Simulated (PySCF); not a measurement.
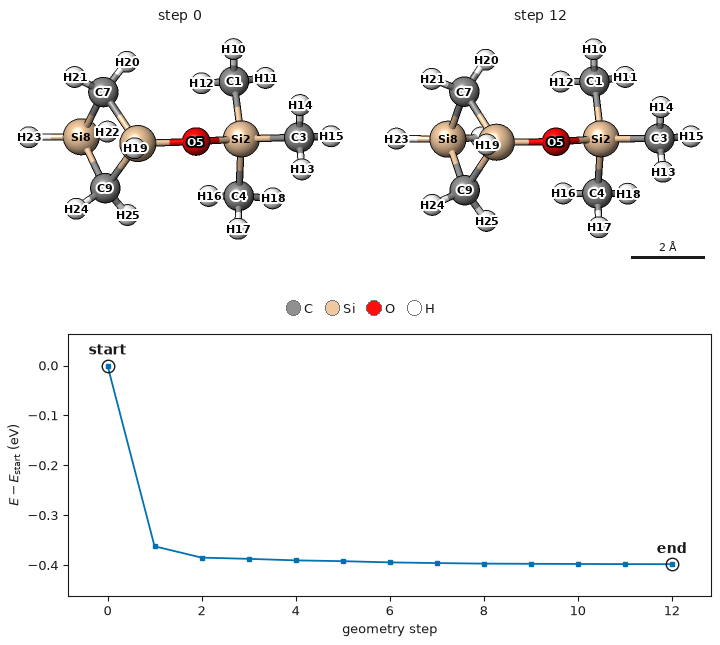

First and last geometry of a relaxation of C₅H₁₆OSi₃, with the history of the run. A ball-and-stick model, seen face on.

The start comes from GFN2-xTB. Its atoms were then displaced at random by about 0.01 Å.

All numbers below come from PBE0-D3(BJ)/def2-SVP geometry optimisation, gas phase in PySCF 2.14.0, density-fitted response routines. 

What do the curves and the structures tell?

It converged. The atom that moves furthest after the best rigid fit is an H atom (0.43 Å). Largest moves by element: H 0.43 Å, Si 0.19 Å, C 0.10 Å, O 0.07 Å. Near-neighbour distances that change, for instance: C–Si 1.926 → 1.875 Å, C–H 1.051 → 1.101 Å, C–Si 1.911 → 1.869 Å, H–Si 1.453 → 1.493 Å. Bond angles that change, for instance: Si–C–Si 92.1° → 87.3°, C–Si–H 120.7° → 115.9°, O–Si–H 103.3° → 107.5°. After 12 geometry steps the energy has fallen by 0.398 eV. The run took 12 min on 1 thread of Arm Neoverse N1 (shared host).

| step | E − E(0), eV |
| --- | --- |
| 0 | 0.0000 |
| 1 | -0.3621 |
| 2 | -0.3848 |
| 3 | -0.3872 |
| 4 | -0.3903 |
| 5 | -0.3919 |
| 6 | -0.3943 |
| 7 | -0.3957 |
| 8 | -0.3968 |
| 9 | -0.3972 |
| 10 | -0.3975 |
| 11 | -0.3978 |
| 12 | -0.3980 |
